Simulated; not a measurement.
MoHS$_{2}$: single-point calculation

- system: MoHS$_{2}$ (slab, 4 atoms in the cell)
- method: DFT, PBE, dispersion d3bj, plane waves, PAW, PAW set soft_1

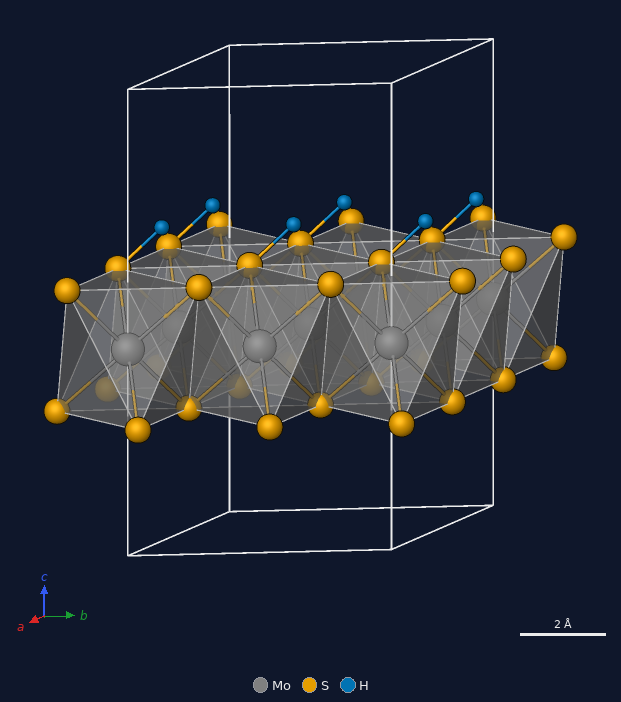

*The structure as given in the input (polyhedral view of the 2 × 2 repeat of the cell, with the vacuum cut short, seen slightly off an axis; polyhedra are completed across the faces of the cell).*

### Input file
```yaml
crystal:
  lattice:
    - [3.1348195697, 0.0, 0.0]
    - [-1.5674097849, 2.7148333837, 0.0]
    - [0.0, 0.0, 18.7189726581]
  atoms:
    - { symbol: Mo, position: [0.0, 0.0, 0.2996684931] }
    - { symbol: S, position: [0.3333333333, 0.6666666667, 0.3856500455] }
    - { symbol: S, position: [0.6666666667, 0.3333333333, 0.2136869407] }
    - { symbol: H, position: [0.3333333333, 1.0, 0.436921111], spin: 1.0 }
basis:
  ecutwfc: 420
kpoints:
  mp_grid: { grid: [9, 9, 1] }
hamiltonian:
  xc: pbe
  pseudopotentials: { kind: paw, paw: { folder: soft_1 } }
  dispersion: d3bj
scf:
  occupations: { method: gaussian, width: 0.1 }
  convergence: { dr2_threshold: 0.0 }
  max_iter: 60
output:
  forces: true
  eigenvalues: true
magnetization:
  spin_polarized: true
efield:
  axis: 3
  dipole_correction: true
  ramp_width: 0.04
```

Run on 1 thread of Intel Xeon @ 2.50GHz (Skylake/Cascade Lake), 32 GiB of memory available, shared host.

Launch command:
```bash
dft run input.yaml --threads 1 --pin off --max-ram 3072MiB --backend cpu --events-out ev --progress --plain --runs-dir out
```

### The program's output
```
Error: invalid value for `scf.convergence.dr2_threshold`: must be finite and > 0; got 0 eV
```

### What the run reported

```tsv
quantity	value
outcome	refused by the program
```

### Diagnosis

A setting was made wrong on purpose: a threshold that can't be met (`scf.convergence.dr2_threshold`). The program refused the input: “invalid value for `scf.convergence.dr2_threshold`: must be finite and > 0; got 0 eV”

Time and hardware: the run behind this (4 atoms in its input) lasted 0.03 s of wall time on one thread of Intel Xeon Platinum 8259CL (Skylake/Cascade Lake). The machine was shared, and the program was a development build.
